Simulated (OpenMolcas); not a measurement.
# triplet AlH3, step by step

Aim: the energy (UHF/3-21G), then a single-point energy (CASSCF(2,2)/3-21G), then a single-point energy (CASPT2(2,2)/3-21G), then the energy (SC-NEVPT2(2,2)/3-21G), then a single-point energy (MRCI(2,2)/3-21G) of triplet AlH3. 

Program for the calculation: OpenMolcas 26.06.

### 1 Starting point

AlH3: 4 atoms, total charge 0, spin state triplet. SMILES of the parent species: `[AlH3]`. The shape is that of a PBE0-D4/def2-TZVP optimisation. That shape belongs to the parent species and isn't relaxed for this state.

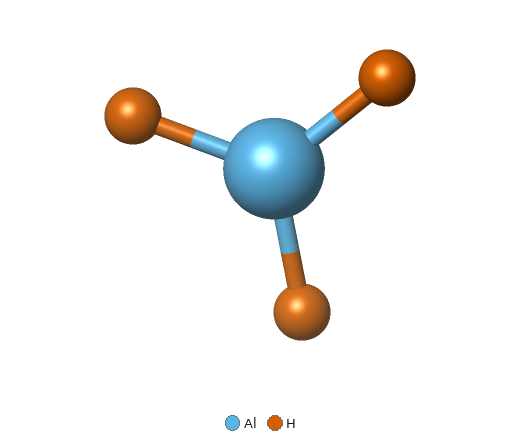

The structure, seen from a chosen angle (aluminium blue, hydrogen orange).

### 2 The energy at UHF/3-21G (run 1)

The input, step1.input:

```
* AlH3 Hartree-Fock

&GATEWAY
  BasLib=$CurrDir
  Coord
  4
  angstrom
  Al       0.013700      -0.014800      -0.005100
  H        0.633200       0.670900       1.283600
  H       -1.340800      -0.832000       0.105100
  H        0.749400       0.115700      -1.403900
  Basis=3-21G
  Group=NoSym

&SEWARD

&SCF
  UHF
  Spin=3
  Scramble=0.25
  PrOrbitals=1 1
```

The basis set 3-21G is read from a file made from the Basis Set Exchange's data (not shown).

Command:

```bash
$ export MOLCAS_MEM=1860
$ pymolcas step1.input > step1.log
```

What it wrote:

```text
--- Start Module: gateway ---
[...]
--- Stop Module: gateway /rc=_RC_ALL_IS_WELL_ ---
--- Start Module: seward ---
[...]
      Basis functions           19
--- Stop Module: seward /rc=_RC_ALL_IS_WELL_ ---
--- Start Module: scf ---
[...]
       Convergence after  42 Iterations
[...]
::    Total SCF energy                               -242.0980322114
[...]
      Total spin, S                                     1.0016146211
[...]
      Total electronic charge=   16.000000
      Total            charge=   -0.000000
[...]
      Dipole Moment (debye):
      Origin of the operator (angstrom)=    0.0137   -0.0148   -0.0051
                   X=  1.1597E+00               Y=  1.2798E+00               Z=  2.4091E+00           Total=  2.9642E+00
      Quadrupole Moment (debye*angstrom):
[...]
--- Stop Module: scf /rc=_RC_ALL_IS_WELL_ ---
[...]
```

Wall time 2.4 s (1 thread of Arm Neoverse V1, shared host); peak memory 0.37 GiB.

### 3 The energy at CASSCF(2,2)/3-21G (run 2)

The input, step2.input:

```
* AlH3 CASSCF

&GATEWAY
  BasLib=$CurrDir
  Coord
  4
  angstrom
  Al       0.013700      -0.014800      -0.005100
  H        0.633200       0.670900       1.283600
  H       -1.340800      -0.832000       0.105100
  H        0.749400       0.115700      -1.403900
  Basis=3-21G
  Group=NoSym

&SEWARD

&RASSCF
  FileOrb=$CurrDir/step1.UnaOrb
  Spin=3
  Nactel=2 0 0
  Inactive=7
  Ras2=2
  OrbListing=Nothing
```

The basis set 3-21G is read from a file made from the Basis Set Exchange's data (not shown).

Command:

```bash
$ export MOLCAS_MEM=1860
$ pymolcas step2.input > step2.log
```

What it wrote:

```text
--- Start Module: gateway ---
[...]
--- Stop Module: gateway /rc=_RC_ALL_IS_WELL_ ---
--- Start Module: seward ---
[...]
      Basis functions           19
--- Stop Module: seward /rc=_RC_ALL_IS_WELL_ ---
--- Start Module: rasscf ---
[...]
      Number of active orbitals                  2
[...]
      Spin quantum number                      1.0
[...]
      Active orbitals                            2
[...]
      Number of CSFs                             1
[...]
      Number of root(s) required                 1
[...]
      Convergence after 10 iterations
[...]
      printout of CI-coefficients larger than  0.05 for root  1
      energy=    -242.096555
      conf/sym  11     Coeff  Weight
             1  uu   1.00000 1.00000
      Natural orbitals and occupation numbers for root  1
      sym 1:   1.000000   1.000000
      ************************************************************************************************************************
      *                                                    Final results                                                     *
[...]
::    RASSCF root number  1 Total energy:   -242.09655519
[...]
      Total electronic charge=   16.000000
      Total            charge=   -0.000000
[...]
      Dipole Moment (debye):
      Origin of the operator (angstrom)=    0.0137   -0.0148   -0.0051
                   X=  1.1980E+00               Y=  1.3225E+00               Z=  2.4901E+00           Total=  3.0634E+00
      Quadrupole Moment (debye*angstrom):
[...]
--- Stop Module: rasscf /rc=_RC_ALL_IS_WELL_ ---
[...]
```

Wall time 1.8 s (1 thread of Arm Neoverse V1, shared host); peak memory 0.37 GiB.

### 4 The energy at CASPT2(2,2)/3-21G (run 3)

The input, step3.inp:

```
* AlH3 CASPT2

&GATEWAY
  BASLIB=$CurrDir
  COORD
  4
  angstrom
  Al       0.013700      -0.014800      -0.005100
  H        0.633200       0.670900       1.283600
  H       -1.340800      -0.832000       0.105100
  H        0.749400       0.115700      -1.403900
  BASIS=3-21G
  GROUP=NoSym

&SEWARD

&RASSCF
  FILEORB=$CurrDir/step2.RasOrb
  SPIN=3
  NACTEL=2 0 0
  INACTIVE=7
  RAS2=2
  ORBLISTING=Nothing

&CASPT2
  IMAGINARY=0.1
  FROZEN=5
```

The basis set 3-21G is read from a file made from the Basis Set Exchange's data (not shown).

Command:

```bash
$ export MOLCAS_MEM=1860
$ pymolcas step3.inp > step3.log
```

What it wrote:

```text
--- Start Module: gateway ---
[...]
--- Stop Module: gateway /rc=_RC_ALL_IS_WELL_ ---
[...]
      Basis functions           19
[...]
--- Start Module: rasscf ---
[...]
      Number of active orbitals                  2
[...]
      Spin quantum number                      1.0
[...]
      Active orbitals                            2
[...]
      Number of CSFs                             1
[...]
      Number of root(s) required                 1
[...]
      Convergence after  4 iterations
[...]
      printout of CI-coefficients larger than  0.05 for root  1
      energy=    -242.096555
      conf/sym  11     Coeff  Weight
             1  uu   1.00000 1.00000
      Natural orbitals and occupation numbers for root  1
      sym 1:   1.000000   1.000000
      ************************************************************************************************************************
      *                                                    Final results                                                     *
[...]
::    RASSCF root number  1 Total energy:   -242.09655519
[...]
      Total electronic charge=   16.000000
      Total            charge=   -0.000000
[...]
      Dipole Moment (debye):
      Origin of the operator (angstrom)=    0.0137   -0.0148   -0.0051
                   X=  1.1980E+00               Y=  1.3225E+00               Z=  2.4901E+00           Total=  3.0635E+00
      Quadrupole Moment (debye*angstrom):
[...]
--- Stop Module: rasscf /rc=_RC_ALL_IS_WELL_ ---
--- Start Module: caspt2 ---
[...]
      E2 (Variational):          -0.0381504364
      Total energy:            -242.1347056261
[...]
      Reference weight:           0.97681
[...]
::    CASPT2 Root  1     Total energy:   -242.13470563
[...]
--- Stop Module: caspt2 /rc=_RC_ALL_IS_WELL_ ---
[...]
```

Wall time 1.8 s (1 thread of Arm Neoverse V1, shared host); peak memory 0.37 GiB.

### 5 A single-point energy at SC-NEVPT2(2,2)/3-21G (run 4)

The input, step4.input:

```
>>> EXPORT MOLCAS_PRINT=2

&gateway
 baslib
 $CurrDir
 coord
 4
 angstrom
 Al       0.013700      -0.014800      -0.005100
 H        0.633200       0.670900       1.283600
 H       -1.340800      -0.832000       0.105100
 H        0.749400       0.115700      -1.403900
 basis
 3-21G
 group
 NoSym

&seward

&rasscf
 fileorb
 $CurrDir/step2.RasOrb
 spin
 3
 nactel
 2 0 0
 inactive
 7
 ras2
 2
 orblisting
 Nothing

&caspt2
 sc-nevpt2
 frozen
 5
```

The basis set 3-21G is read from a file made from the Basis Set Exchange's data (not shown).

Command:

```bash
$ export MOLCAS_MEM=1860
$ pymolcas step4.input > step4.log
```

What it wrote:

```text
--- Start Module: gateway ---

                                              &GATEWAY

                       available to each process: 1.9 GB of memory, 1 thread

 Basis Set     1 Label: AL.3-21G
 Basis set is read from library:.
 basistype.tbl is not found

 Basis Set     2 Label: H.3-21G
 Basis set is read from library:.
 basistype.tbl is not found

++    Symmetry information:
      ---------------------

                    Character Table for C1

[... 209 lines left out ...]
      Note: transformation to natural orbitals
[... 7 lines left out ...]
      Natural orbitals and occupation numbers for root  1
[... 20 lines left out ...]
      Final state energy(ies):
[... 60 lines left out ...]
      Natural orbitals for root   1 are written to the RASORB.1 file
[... 75 lines left out ...]
 Compute H0 matrices for state    1
[... 14 lines left out ...]
--- Stop Module: caspt2 /rc=-6 ---

.########################.
.# Non-zero return code #.
.########################.

    Timing: Wall=1.50 User=1.14 System=0.35
```

Run time: 1.8 s. Hardware: 1 thread of Arm Neoverse V1, shared host; peak memory 0.37 GiB.

The program stopped with an error.

### 6 A single-point energy at MRCI(2,2)/3-21G (run 5)

The input, step5.input:

```
&GATEWAY
 BasLib=$CurrDir
 Coord
 4
 angstrom
 Al       0.013700      -0.014800      -0.005100
 H        0.633200       0.670900       1.283600
 H       -1.340800      -0.832000       0.105100
 H        0.749400       0.115700      -1.403900
 Basis=3-21G
 Group=NoSym

&SEWARD

&RASSCF
 FileOrb=$CurrDir/step2.RasOrb
 Spin=3
 Nactel=2 0 0
 Inactive=7
 Ras2=2
 OrbListing=Nothing

&MOTRA
 LumOrb
 Frozen=5

&GUGA
 Electrons=6
 Spin=3
 Inactive=2
 Active=2
 CIAll=1

&MRCI
 SDCI
```

The basis set 3-21G is read from a file made from the Basis Set Exchange's data (not shown).

Command:

```bash
$ export MOLCAS_MEM=1860
$ pymolcas step5.input > step5.log
```

What it wrote:

```text
--- Start Module: gateway ---
[...]
--- Stop Module: gateway /rc=_RC_ALL_IS_WELL_ ---
[...]
      Basis functions           19
[...]
      Number of active orbitals                  2
[...]
      Spin quantum number                      1.0
[...]
      Active orbitals                            2
[...]
      Number of CSFs                             1
[...]
      Number of root(s) required                 1
[...]
      Convergence after  4 iterations
[...]
      printout of CI-coefficients larger than  0.05 for root  1
      energy=    -242.096555
      conf/sym  11     Coeff  Weight
             1  uu   1.00000 1.00000
      Natural orbitals and occupation numbers for root  1
      sym 1:   1.000000   1.000000
      ************************************************************************************************************************
      *                                                    Final results                                                     *
[...]
::    RASSCF root number  1 Total energy:   -242.09655519
[...]
      Dipole Moment (debye):
      Origin of the operator (angstrom)=    0.0137   -0.0148   -0.0051
                   X=  1.1980E+00               Y=  1.3225E+00               Z=  2.4901E+00           Total=  3.0635E+00
      Quadrupole Moment (debye*angstrom):
[...]
--- Start Module: guga ---
[...]
--- Stop Module: guga /rc=_RC_ALL_IS_WELL_ ---
--- Start Module: mrci ---
[...]
       (But an ACPF correction will be computed)
       USE THE DEFAULT ACPF G-VALUE GFAC=  0.33333333333333331
[...]
                      CI ENERGY:  -242.15641701
[...]
                ACPF CORRECTION:    -0.00372700
[...]
      Total electronic charge=   16.000000
      Total            charge=   -0.000000
[...]
     ACPF CORRECTION:     -0.00372700
[...]
  CI State   1     Total energy:   -242.15641701     QDav:     -0.00577012     QACPF:     -0.00372700
[...]
```

Wall time 1.8 s (1 thread of Arm Neoverse V1, shared host); peak memory 0.37 GiB.

### 7 What came out

| quantity | value |
| --- | --- |
| run 1, UHF/3-21G: total energy | -242.09803 Eh |
| run 1, UHF/3-21G: dipole moment | 2.96 D |
| run 1, UHF/3-21G: HOMO energy (highest over α and β) | -5.99 eV |
| run 1, UHF/3-21G: LUMO energy (lowest over α and β) | -3.44 eV |
| run 1, UHF/3-21G: ⟨S²⟩ | 2.005 |
| run 2, CASSCF(2,2)/3-21G: total energy | -242.09656 Eh |
| run 2, CASSCF(2,2)/3-21G: dipole moment (CASSCF density) | 3.06 D |
| run 3, CASPT2(2,2)/3-21G: total energy | -242.13471 Eh |
| run 3, CASPT2(2,2)/3-21G: dipole moment (CASSCF density) | 3.06 D |
| run 5, MRCI(2,2)/3-21G: total energy | -242.15642 Eh |
| run 5, MRCI(2,2)/3-21G: dipole moment (CASSCF density) | 3.06 D |
| run 4, SC-NEVPT2(2,2)/3-21G | no result (crashed) |

What this shows: Mulliken charges (run 2, CASSCF(2,2)/3-21G) run from -0.14 on H3 to +0.17 on Al1; they depend strongly on the basis. Mulliken charges (run 3, CASPT2(2,2)/3-21G) of the CASSCF density run from -0.14 on H3 to +0.17 on Al1; they depend strongly on the basis. Mulliken charges (run 5, MRCI(2,2)/3-21G) of the CASSCF density run from -0.14 on H3 to +0.17 on Al1; they depend strongly on the basis. 1 of the 5 runs did not end normally.
